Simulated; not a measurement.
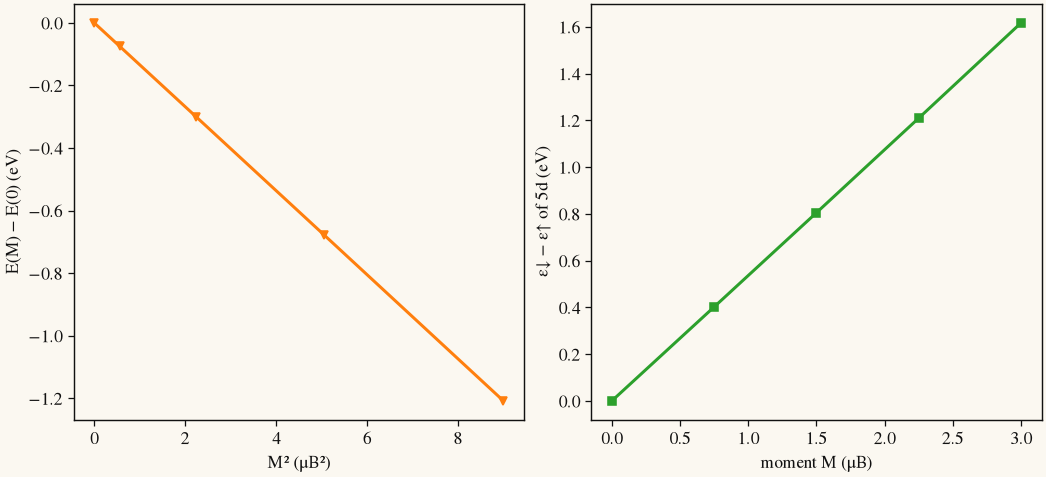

For Ir in [Xe] 4f14 5d7 6s2, the spin moment of the 5d shell is fixed at a series of values. Method: scalar-relativistic Kohn-Sham, LDA (Slater exchange, Perdew-Wang correlation), spin-polarised, spherical densities, finite nucleus; computed with the in-house radial solver. The plot shows the energy and the exchange splitting.

> What is the spin-polarisation energy, and which exchange integral follows?

The energy falls with the moment, to −1.21 eV at M = 3 μB, the largest moment run, in line with Hund's first rule (at fractional spins the functional's fractional-spin error adds to the fall). A fit E = −I M²/4 gives an exchange integral I of about 0.54 eV, and the exchange splitting grows nearly in proportion to M, to 1.62 eV (0.54 eV per μB).

Timing: 5 timed runs behind this took 0.32 to 0.33 s of wall time each (median 0.33 s), on one thread (processor not recorded).
